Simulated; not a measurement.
# 1T-BiTeBr bilayer: electron bands

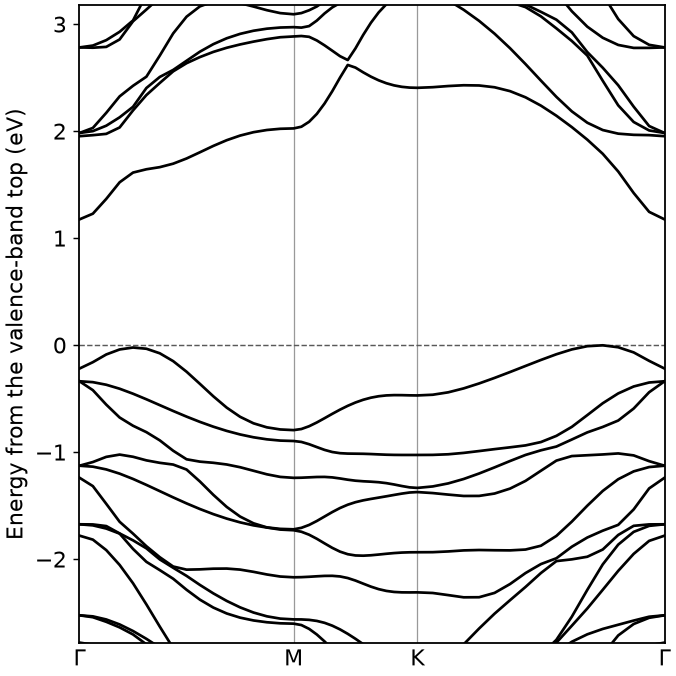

1T-BiTeBr bilayer, with a = 4.300 Å in the plane. The bands below were calculated with the r²SCAN functional (a plane-wave cutoff of 500 eV and 12 × 12 × 1 k-points). Zero is the top of the valence band.

Along this path the valence-band top lies between Γ and K (about 25 % of the way from Γ) and the conduction-band bottom at Γ. That makes an indirect gap of 1.18 eV. Vertical transitions start at 1.39 eV, between Γ and M (about 6 % of the way from Γ). Spin–orbit coupling is left out.

| point | highest filled (eV) | lowest empty (eV) | difference (eV) |
| --- | --- | --- | --- |
| Γ | −0.22 | 1.18 | 1.39 |
| M | −0.79 | 2.03 | 2.82 |
| K | −0.47 | 2.41 | 2.88 |

The run (SCF, bands and DOS, r2SCAN-D4, BiTeBr, 6 atoms, k-mesh 12×12×1, cutoff 500 eV) took 44 s on 4 threads of Intel Xeon Platinum 8488C (Sapphire Rapids), shared host.
